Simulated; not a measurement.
# CH2O3Si: geometry relaxation (part 2 of 2)

Continued. System: CH2O3Si, SMILES O=[Si]=C(O)O. Method: RKS B3LYP-D4/cc-pVDZ. It belongs to a series of runs on one base structure; here: end point B relaxed.

Geometry of the input (Å):
```
O  -0.8696  -2.6997  0.5589
Si -0.5449  -1.4965  -0.2879
C  0.2944  0.1134  0.1131
O  -0.5008  1.2378  0.1977
O  1.4220  0.4049  -0.5689
H  -1.1794  1.1200  0.8700
H  2.0001  -0.3720  -0.5781
```

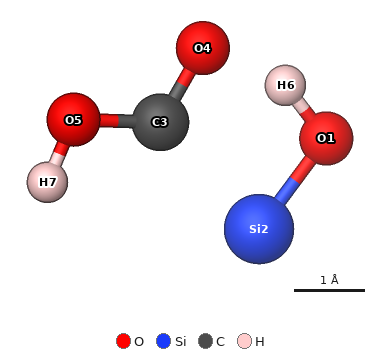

The geometry at step 17 of the log (ball-and-stick view, seen at a tilt; atoms are numbered from 1 in the order of the input).

## Trajectory as extended XYZ, continued
```
7
Properties=species:S:1:pos:R:3:forces:R:3 step=7 energy=-15087.56393
O    -0.9341   -2.5531    0.8346    0.0036   0.2621  -0.4148
Si   -0.8051   -1.9188   -0.5942   -0.0033  -0.2473   0.4111
C     0.3212    0.2016   -0.0228   -0.0759  -0.0336  -0.0601
O    -0.2924    1.2611    0.4485   -0.1211  -0.0395   0.0678
O     1.5338    0.5672   -0.3675    0.1422  -0.1145  -0.0508
H    -1.1852    0.9768    0.7160    0.0639   0.0466   0.0252
H     1.9836   -0.2267   -0.7098   -0.0094   0.1261   0.0217
7
Properties=species:S:1:pos:R:3:forces:R:3 step=8 energy=-15087.58667
O    -1.0366   -2.4539    0.8705    0.0622   0.2878  -0.7517
Si   -0.7652   -2.0192   -0.6183   -0.0429  -0.1892   0.8035
C     0.3278    0.2062   -0.0713   -0.0766   0.2173  -0.0198
O    -0.2867    1.2258    0.4946    0.4747  -0.1395  -0.1557
O     1.5560    0.5937   -0.3509   -0.1458  -0.0671   0.0671
H    -1.1737    0.9270    0.7311   -0.3473  -0.1398   0.1131
H     2.0002   -0.1716   -0.7511    0.0757   0.0305  -0.0564
7
Properties=species:S:1:pos:R:3:forces:R:3 step=9 energy=-15087.60283
O    -1.1425   -2.2906    0.8996    0.4231   0.3773  -1.7890
Si   -0.6917   -2.0656   -0.6214   -0.3948  -0.1467   1.8709
C     0.3343    0.1948   -0.1198   -0.0568   0.3969   0.0744
O    -0.2825    1.1527    0.5481    0.0036  -0.4839  -0.1580
O     1.5732    0.6028   -0.3309   -0.1783  -0.2826  -0.0367
H    -1.1866    0.8332    0.7415    0.2001  -0.0382  -0.0001
H     2.0176   -0.1191   -0.8124    0.0032   0.1772   0.0384
7
Properties=species:S:1:pos:R:3:forces:R:3 step=10 energy=-15087.70349
O    -1.2535   -2.1329    0.8801    0.3845   0.2473  -1.1653
Si   -0.6118   -2.0750   -0.5741   -0.3869   0.0391   1.2338
C     0.3440    0.1649   -0.1368    0.2506   0.5456   0.0987
O    -0.2878    1.0805    0.5657    0.0206  -0.4648  -0.1857
O     1.5709    0.6194   -0.3465   -0.4021  -0.1783   0.0702
H    -1.1717    0.7190    0.7666   -0.0144  -0.1415   0.0805
H     2.0318   -0.0678   -0.8502    0.1475  -0.0474  -0.1322
7
Properties=species:S:1:pos:R:3:forces:R:3 step=11 energy=-15087.83720
O    -1.3097   -1.9462    0.8692    0.1113   0.2916  -0.5379
Si   -0.5763   -2.0428   -0.5272   -0.1385   0.0603   0.5613
C     0.3571    0.1389   -0.1659    0.1092   0.3145   0.1746
O    -0.3066    0.9855    0.5788   -0.0017  -0.2921  -0.1521
O     1.5707    0.6261   -0.3462   -0.0768  -0.2286  -0.1291
H    -1.1726    0.5723    0.7774    0.0328  -0.2863   0.0693
H     2.0591   -0.0257   -0.8813   -0.0364   0.1407   0.0140
7
Properties=species:S:1:pos:R:3:forces:R:3 step=12 energy=-15087.98610
O    -1.3685   -1.7647    0.8438    0.0668   0.2308  -0.5605
Si   -0.5459   -2.0376   -0.4864   -0.1763   0.2463   0.6607
C     0.3784    0.1056   -0.1660    0.0453   0.2751   0.1726
O    -0.3282    0.9137    0.5727    0.0696  -0.2681  -0.1534
O     1.5647    0.6462   -0.3663   -0.0590  -0.1133  -0.1116
H    -1.1578    0.4309    0.8049    0.0776  -0.4668   0.0158
H     2.0791    0.0140   -0.8980   -0.0240   0.0960  -0.0236
7
Properties=species:S:1:pos:R:3:forces:R:3 step=13 energy=-15088.18863
O    -1.4769   -1.6084    0.8009    0.2327   0.3295  -0.5502
Si   -0.5168   -2.0224   -0.4044   -0.2755   0.1543   0.5535
C     0.4123    0.0770   -0.1674   -0.1188   0.3766   0.4966
O    -0.3416    0.8372    0.5642    0.3522  -0.0724  -0.2155
O     1.5612    0.6821   -0.3958   -0.0827  -0.1485  -0.2005
H    -1.1202    0.2731    0.8292   -0.1178  -0.7271  -0.0394
H     2.1037    0.0695   -0.9217    0.0098   0.0876  -0.0445
7
Properties=species:S:1:pos:R:3:forces:R:3 step=14 energy=-15088.38771
O    -1.5268   -1.4282    0.7439    0.1736  -0.0557  -0.4655
Si   -0.4965   -2.0197   -0.3401   -0.3456   0.4454   0.6408
C     0.4476    0.0451   -0.1266   -0.2551   0.5869   0.4083
O    -0.3569    0.7751    0.5645    0.6344  -0.0031  -0.2522
O     1.5465    0.7115   -0.4355   -0.1098  -0.2255  -0.1395
H    -1.1039    0.1211    0.8391   -0.1354  -0.8210  -0.1528
H     2.1118    0.1032   -0.9406    0.0379   0.0731  -0.0391
7
Properties=species:S:1:pos:R:3:forces:R:3 step=15 energy=-15088.50132
O    -1.6689   -1.3141    0.6746    1.1666   0.0736  -0.5604
Si   -0.4597   -1.9744   -0.1996   -0.6534  -0.0543   0.2642
C     0.4866    0.0488   -0.1130   -0.4477   0.3089   0.5923
O    -0.3205    0.7026    0.6141    0.6347   0.4926  -0.2739
O     1.5573    0.7417   -0.4648   -0.0425  -0.3161  -0.1319
H    -1.0900   -0.0486    0.7914   -0.7069  -0.5792   0.1396
H     2.1171    0.1520   -0.9979    0.0492   0.0745  -0.0299
7
Properties=species:S:1:pos:R:3:forces:R:3 step=16 energy=-15088.60660
O    -1.6365   -1.2603    0.6404    0.5218   0.0574  -0.0952
Si   -0.4440   -1.9841   -0.1933   -0.1818   0.2380   0.0822
C     0.4884    0.0510   -0.0735   -0.3399   0.2092   0.2822
O    -0.3170    0.7202    0.6220    0.4859   0.3331  -0.1454
O     1.5481    0.7347   -0.4782    0.0909  -0.1714  -0.0910
H    -1.1163   -0.0911    0.7950   -0.6779  -0.6360   0.0253
H     2.0992    0.1377   -1.0075    0.1011  -0.0303  -0.0580
7
Properties=species:S:1:pos:R:3:forces:R:3 step=17 energy=-15088.76701
O    -1.5823   -1.1632    0.6256   -1.5520  -2.3338   0.1372
Si   -0.4058   -1.9339   -0.1946    0.7303   0.3577  -0.3047
C     0.4870    0.0778   -0.0225   -0.3984   0.3125   0.0501
O    -0.3056    0.7670    0.6245    1.1393   0.7536  -0.1747
O     1.5570    0.7199   -0.5050    0.5397  -0.5399  -0.4006
H    -1.2256   -0.2499    0.8053   -0.2041   1.2090   0.4156
H     2.0971    0.0905   -1.0284   -0.2548   0.2409   0.2772
7
Properties=species:S:1:pos:R:3:forces:R:3 step=18 energy=-15088.95398
O    -1.5925   -1.2365    0.6389   -0.4833   0.5357   0.5714
Si   -0.3830   -1.9125   -0.2198    0.7280   0.4124  -0.2862
C     0.4840    0.1028   -0.0393   -0.2152   0.1129   0.0190
O    -0.2759    0.8148    0.6150    0.2235   0.1054   0.0160
O     1.5903    0.7020   -0.5071   -0.3124   0.2749   0.3074
H    -1.2888   -0.2347    0.8411   -0.3981  -0.8381  -0.1923
H     2.0877    0.0722   -1.0239    0.4575  -0.6032  -0.4353
7
Properties=species:S:1:pos:R:3:forces:R:3 step=19 energy=-15089.07987
O    -1.5973   -1.2621    0.6553   -0.2482   0.2095   0.2507
Si   -0.3369   -1.8494   -0.2422    0.3222   0.5711   0.0042
C     0.4710    0.1333   -0.0368    0.2977  -0.3920  -0.3760
O    -0.2633    0.8529    0.6182    0.2017   0.4026   0.0572
O     1.6141    0.6764   -0.5280   -0.1807   0.0584   0.1392
H    -1.3993   -0.2816    0.8847   -0.0949  -0.6675  -0.2055
H     2.1335    0.0387   -1.0465   -0.2977  -0.1822   0.1303
7
Properties=species:S:1:pos:R:3:forces:R:3 step=20 energy=-15089.04990 accepted=F
O    -1.6055   -1.2933    0.6468    0.0378  -2.4770  -0.8420
Si   -0.2597   -1.7540   -0.2547   -0.2207   0.5211   0.2710
C     0.4746    0.1861   -0.0272    0.7892  -0.5974  -0.6623
O    -0.2025    0.9485    0.6181   -0.1184   0.4255   0.2251
O     1.6574    0.6345   -0.5633   -1.5710   1.9111   1.5668
H    -1.5492   -0.3966    0.9338    0.2102   2.1384   0.5990
H     2.1067   -0.0171   -1.0487    0.8730  -1.9217  -1.1576
7
Properties=species:S:1:pos:R:3:forces:R:3 step=21 energy=-15089.16483
O    -1.5866   -1.2937    0.6401   -0.1700   0.1651   0.1748
Si   -0.2727   -1.7771   -0.2550    0.1960   0.3003  -0.0172
C     0.4712    0.1676   -0.0279   -0.1569  -0.1107   0.0107
O    -0.2363    0.9163    0.6274    0.1377  -0.0139  -0.0615
O     1.6204    0.6572   -0.5348    0.2425  -0.0830  -0.1666
H    -1.4604   -0.3292    0.8998   -0.0246  -0.3415  -0.1166
H     2.0861   -0.0330   -1.0448   -0.2248   0.0839   0.1763
7
Properties=species:S:1:pos:R:3:forces:R:3 step=22 energy=-15089.18630
O    -1.5801   -1.3206    0.6365    0.0782   0.0364  -0.0440
Si   -0.2261   -1.7145   -0.2678   -0.1556   0.0199   0.0964
C     0.4707    0.1930   -0.0258   -0.1702   0.0982   0.1268
O    -0.2147    0.9591    0.6297    0.0806  -0.0636  -0.0710
O     1.6328    0.6399   -0.5444    0.1949   0.0052  -0.1155
H    -1.5198   -0.3679    0.9179    0.0398  -0.1438  -0.0555
H     2.0591   -0.0809   -1.0412   -0.0677   0.0477   0.0627
7
Properties=species:S:1:pos:R:3:forces:R:3 step=23 energy=-15089.18731
O    -1.5796   -1.3300    0.6333   -0.1436   0.0373   0.0950
Si   -0.2311   -1.7076   -0.2679    0.1291  -0.0243  -0.0830
C     0.4730    0.2032   -0.0260    0.0410   0.0716   0.0008
O    -0.2066    0.9735    0.6262    0.0154  -0.0282  -0.0192
O     1.6445    0.6434   -0.5511   -0.0809  -0.0666   0.0239
H    -1.5371   -0.3854    0.9284    0.0470  -0.0074  -0.0286
H     2.0587   -0.0890   -1.0381   -0.0079   0.0176   0.0111
7
Properties=species:S:1:pos:R:3:forces:R:3 step=24 energy=-15089.18803
O    -1.5796   -1.3261    0.6353    0.0124  -0.0010  -0.0078
Si   -0.2294   -1.7104   -0.2707   -0.0003   0.0157   0.0054
C     0.4707    0.2051   -0.0243    0.0052  -0.1854  -0.0680
O    -0.2149    0.9674    0.6275   -0.0187   0.1281   0.0563
O     1.6398    0.6418   -0.5475   -0.0089   0.0469   0.0182
H    -1.5151   -0.3781    0.9189   -0.0055  -0.0031   0.0024
H     2.0503   -0.0916   -1.0345    0.0158  -0.0013  -0.0066
7
Properties=species:S:1:pos:R:3:forces:R:3 step=25 energy=-15089.18849
O    -1.5804   -1.3261    0.6337   -0.0033  -0.0083   0.0088
Si   -0.2295   -1.7107   -0.2701   -0.0001   0.0097  -0.0010
C     0.4699    0.2023   -0.0248   -0.0219   0.0067   0.0159
O    -0.2124    0.9707    0.6272    0.0178  -0.0191  -0.0141
O     1.6383    0.6416   -0.5480    0.0041   0.0019  -0.0027
H    -1.5173   -0.3796    0.9216   -0.0011   0.0056  -0.0066
H     2.0532   -0.0901   -1.0347    0.0045   0.0036  -0.0003
7
Properties=species:S:1:pos:R:3:forces:R:3 step=26 energy=-15089.18849 accepted=F
O    -1.5806   -1.3260    0.6336   -0.0026  -0.0083   0.0086
Si   -0.2296   -1.7108   -0.2701    0.0003   0.0089  -0.0014
C     0.4699    0.2022   -0.0249   -0.0189   0.0029   0.0145
O    -0.2121    0.9704    0.6276    0.0130  -0.0150  -0.0125
O     1.6376    0.6419   -0.5491    0.0008   0.0136   0.0070
H    -1.5171   -0.3795    0.9215   -0.0018   0.0061  -0.0058
H     2.0537   -0.0900   -1.0338    0.0092  -0.0081  -0.0103
7
Properties=species:S:1:pos:R:3:forces:R:3 step=27 energy=-15089.18851
O    -1.5804   -1.3264    0.6343   -0.0024  -0.0004   0.0070
Si   -0.2297   -1.7103   -0.2702    0.0004   0.0023  -0.0018
C     0.4698    0.2021   -0.0247   -0.0024  -0.0027  -0.0001
O    -0.2121    0.9704    0.6271   -0.0001  -0.0015   0.0016
O     1.6383    0.6416   -0.5480    0.0028  -0.0011  -0.0023
H    -1.5176   -0.3794    0.9211   -0.0015   0.0001  -0.0044
H     2.0535   -0.0899   -1.0348    0.0032   0.0033   0.0001
```

## Key numbers

| quantity | value |
| --- | --- |
| outcome | converged |
| total energy | −15089.1887 eV |
| mean-field energy | −15088.9438 eV |
| largest force (length of the vector) at the end | 0.007 eV/Å |
| wall time | 2 min |
| peak memory | 0.17 GiB |

Hardware: one thread of Intel Xeon at 2.7 GHz. The host was shared, and the program was a development build.
